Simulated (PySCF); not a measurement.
**C₆H₈O₂Si: spin–spin coupling calculation**

- system: C₆H₈O₂Si
- method: PBE0/cc-pVDZ indirect spin-spin coupling, non-relativistic, gas phase (PySCF 2.14.0)

The geometry comes from this level: GFN2-xTB. It belongs to a series of runs on one base structure; here: PBE0/cc-pVDZ; guess huckel. Figures and captions count atoms from 1; the log counts them from 0 in places.

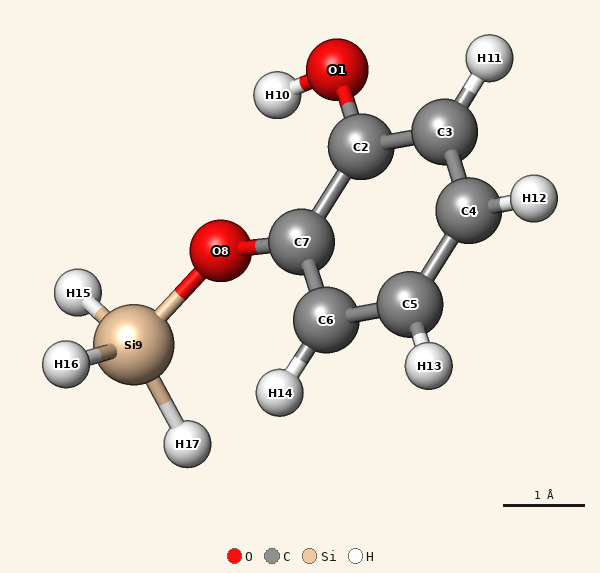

**Figure 1.** The structure as given in the input (ball-and-stick view, seen at a tilt; atoms are numbered from 1 in the order of the input). Bond lengths as drawn: C–C 1.38 to 1.40 Å, C–H 1.08 Å, C–O 1.36 Å, H–O 0.97 Å, H–Si 1.45 to 1.46 Å and O–Si 1.63 Å.

## Key numbers

| quantity | value |
| --- | --- |
| outcome | converged |
| total energy | −672.872472 hartree |
| HOMO | −6.09 eV |
| LUMO | 0.13 eV |
| dipole moment | 1.96 D |
| hardware | 1 CPU thread, shared host |
| wall time | 38 s |
| peak memory | 0.89 GiB |

## Notes

Settings noted for this run: PBE0/cc-pVDZ; guess huckel.

## Input
```
{"job": {"kind": "j", "xc": "PBE0", "basis": "cc-pVDZ", "scf": {"guess": "huckel"}}, "charge": 0, "multiplicity": 1}
O     -0.095184     2.536017     0.068548
C     -0.609259     1.288181    -0.078273
C     -1.956756     1.115343    -0.354304
C     -2.476762    -0.158673    -0.501969
C     -1.656783    -1.265409    -0.376333
C     -0.308720    -1.103314    -0.101527
C      0.221163     0.164693     0.048432
O      1.532315     0.410635     0.319299
Si     2.817255    -0.563258     0.544586
H      0.850547     2.443790     0.256077
H     -2.578118     1.991277    -0.448839
H     -3.527089    -0.284290    -0.716018
H     -2.061173    -2.259437    -0.490906
H      0.344035    -1.956988    -0.000919
H      3.816591     0.467756     0.779581
H      3.075687    -1.368217    -0.649550
H      2.605253    -1.446078     1.692207
```

The first line tells a small driver script what to run in PySCF; the rest is the geometry in Å.

Launched with:
```bash
OMP_NUM_THREADS=1 python <driver script> task.json out
```

## What the program printed
```
final grid: 144568 points
cycle   1  E = -667.4194505589  dE =  2.192e+00  |g| = 4.845e+00  |ddm| = 1.208e+01
cycle   2  E = -618.8749674023  dE =  4.854e+01  |g| = 1.013e+01  |ddm| = 4.887e+01
cycle   3  E = -661.4187559891  dE = -4.254e+01  |g| = 3.508e+00  |ddm| = 4.969e+01
cycle   4  E = -631.1514822283  dE =  3.027e+01  |g| = 7.835e+00  |ddm| = 2.985e+01
cycle   5  E = -672.6081539940  dE = -4.146e+01  |g| = 8.647e-01  |ddm| = 2.581e+01
cycle   6  E = -672.7527112090  dE = -1.446e-01  |g| = 6.272e-01  |ddm| = 1.978e+00
cycle   7  E = -672.8427845495  dE = -9.007e-02  |g| = 2.908e-01  |ddm| = 1.192e+00
cycle   8  E = -672.8690797873  dE = -2.630e-02  |g| = 1.102e-01  |ddm| = 6.362e-01
cycle   9  E = -672.8718292684  dE = -2.749e-03  |g| = 4.793e-02  |ddm| = 2.104e-01
cycle  10  E = -672.8723797449  dE = -5.505e-04  |g| = 1.942e-02  |ddm| = 9.005e-02
cycle  11  E = -672.8724640963  dE = -8.435e-05  |g| = 4.969e-03  |ddm| = 3.758e-02
cycle  12  E = -672.8724701771  dE = -6.081e-06  |g| = 2.781e-03  |ddm| = 1.431e-02
cycle  13  E = -672.8724719317  dE = -1.755e-06  |g| = 3.499e-04  |ddm| = 4.447e-03
cycle  14  E = -672.8724719510  dE = -1.931e-08  |g| = 2.306e-04  |ddm| = 9.012e-04
cycle  15  E = -672.8724719647  dE = -1.371e-08  |g| = 4.552e-05  |ddm| = 3.936e-04
cycle  16  E = -672.8724719652  dE = -5.039e-10  |g| = 1.752e-05  |ddm| = 9.952e-05
converged SCF energy = -672.8724719652

Indirect spin-spin couplings (Hz)
  i      j    bonds     total        FC       PSO       DSO        SD
  0 O    9 H    1    -81.553   -71.946    -9.107    -0.500         -
  0 O   10 H    3     -0.770    -0.950     0.228    -0.048         -
  0 O   11 H    4     -0.841    -0.907    -0.113     0.179         -
  0 O   12 H    5      0.394     0.311    -0.111     0.194         -
  0 O   13 H    4     -0.199    -0.248    -0.156     0.206         -
  1 C    8 Si   3     -2.426    -2.119    -0.217     0.050    -0.140
  1 C    9 H    2     -0.674     0.065    -0.454    -0.285         -
  1 C   10 H    2     -4.557    -3.386    -1.059    -0.112         -
  1 C   11 H    3      7.408     7.632     0.172    -0.396         -
  1 C   12 H    4     -2.339    -2.205     0.210    -0.345         -
  1 C   13 H    3      4.164     4.324     0.219    -0.379         -
  1 C   14 H    4     -0.333    -0.216     0.067    -0.184         -
  2 C    8 Si   4     -0.232    -0.233    -0.044     0.048    -0.003
  2 C    9 H    3      5.943     6.353     0.269    -0.680         -
  2 C   10 H    1    153.149   151.980     0.136     1.034         -
  2 C   11 H    2     -1.013     0.194    -0.915    -0.291         -
  2 C   12 H    3      6.510     6.812     0.179    -0.481         -
  2 C   13 H    4     -1.941    -1.768     0.226    -0.399         -
  3 C    9 H    4      1.046     1.230     0.247    -0.431         -
  3 C   10 H    2     -2.316    -1.110    -0.888    -0.318         -
  3 C   11 H    1    150.052   149.022     0.091     0.939         -
  3 C   12 H    2     -1.758    -0.497    -0.933    -0.328         -
  3 C   13 H    3      6.272     6.567     0.168    -0.463         -
  4 C    9 H    5     -0.528    -0.321     0.121    -0.328         -
  4 C   10 H    3      6.837     7.134     0.189    -0.486         -
  4 C   11 H    2     -1.383    -0.135    -0.922    -0.325         -
  4 C   12 H    1    150.608   149.472     0.185     0.951         -
  4 C   13 H    2     -2.975    -1.794    -0.915    -0.265         -
  4 C   14 H    5     -0.181    -0.028     0.114    -0.268         -
  5 C    8 Si   3     -2.345    -2.273    -0.032    -0.010    -0.030
  5 C    9 H    4      0.461     0.528     0.219    -0.285         -
  5 C   10 H    4     -2.017    -1.840     0.231    -0.408         -
  5 C   11 H    3      6.728     7.016     0.182    -0.471         -
  5 C   12 H    2     -1.126     0.035    -0.893    -0.267         -
  5 C   13 H    1    148.405   147.039     0.230     1.136         -
  5 C   14 H    4     -0.476    -0.224     0.087    -0.339         -
  5 C   15 H    4      0.283     0.256    -0.110     0.138         -
  5 C   16 H    4      0.283     0.255    -0.110     0.137         -
  6 C    8 Si   2      1.429     1.187     0.268     0.037    -0.063
  6 C    9 H    3      1.740     1.971    -0.594     0.363         -
  6 C   10 H    3      5.118     5.276     0.229    -0.387         -
  6 C   11 H    4     -2.407    -2.299     0.226    -0.334         -
  6 C   12 H    3      7.326     7.526     0.177    -0.377         -
  6 C   13 H    2     -4.037    -2.914    -1.079    -0.043         -
  6 C   14 H    3      4.686     5.003     0.090    -0.408         -
  6 C   15 H    3     -0.402    -0.280    -0.073    -0.049         -
  6 C   16 H    3     -0.399    -0.278    -0.073    -0.048         -
  7 O    8 Si   1     -6.715    -2.848    -4.191     0.064     0.259
  7 O    9 H    4      1.139     1.255     0.414    -0.530         -
  7 O   10 H    4     -1.692    -1.730    -0.126     0.164         -
  7 O   11 H    5      0.214     0.129    -0.081     0.166         -
  7 O   12 H    4     -0.246    -0.288    -0.117     0.158         -
  7 O   13 H    3     -1.300    -1.481     0.243    -0.062         -
  7 O   14 H    2    -13.592   -13.548    -0.035    -0.008         -
  7 O   15 H    2     -2.475    -2.584    -0.034     0.143         -
  7 O   16 H    2     -2.475    -2.584    -0.033     0.143         -
  8 Si  10 H    5     -0.522    -0.564    -0.149     0.207    -0.017
  8 Si  14 H    1   -205.804  -206.287     1.214    -0.279    -0.452
  8 Si  15 H    1   -190.373  -190.824     1.130    -0.278    -0.401
  8 Si  16 H    1   -190.299  -190.750     1.129    -0.278    -0.400
  9 H   10 H    4     -0.840    -0.038     1.777    -2.579         -
  9 H   11 H    5     -0.174     0.379     1.144    -1.696         -
  9 H   12 H    6     -0.352     0.134     0.918    -1.405         -
  9 H   13 H    5     -0.405    -0.057     0.800    -1.148         -
  9 H   14 H    6      0.428     0.002    -0.773     1.199         -
  9 H   15 H    6     -0.394    -0.008     0.099    -0.485         -
  9 H   16 H    6     -0.391    -0.008     0.097    -0.479         -
 10 H   11 H    3      5.490     5.654     0.195    -0.359         -
 10 H   12 H    4      0.226     0.849     1.200    -1.824         -
 10 H   13 H    5     -0.217     0.402     1.177    -1.796         -
 10 H   14 H    6     -0.339    -0.013     0.486    -0.812         -
 10 H   15 H    6     -0.333    -0.002     0.521    -0.852         -
 10 H   16 H    6     -0.333    -0.002     0.521    -0.852         -
 11 H   12 H    3      5.039     5.233     0.210    -0.404         -
 11 H   14 H    7     -0.370     0.025     0.498    -0.892         -
 11 H   15 H    7     -0.301    -0.059     0.448    -0.690         -
 11 H   16 H    7     -0.301    -0.059     0.447    -0.689         -
 12 H   13 H    3      5.486     5.561     0.115    -0.190         -
 12 H   14 H    6     -0.382     0.130     0.485    -0.996         -
 13 H   14 H    5     -1.231    -0.094     0.311    -1.448         -
 13 H   15 H    5      0.661    -0.003    -0.843     1.507         -
 13 H   16 H    5      0.659    -0.002    -0.840     1.501         -
 14 H   15 H    2      5.084     6.974     0.460    -2.350         -
 14 H   16 H    2      5.071     6.961     0.460    -2.349         -
 15 H   16 H    2      8.280     9.841     0.407    -1.968         -
```

Hardware: one thread of Intel Xeon Platinum 8488C. The machine was shared with other jobs.
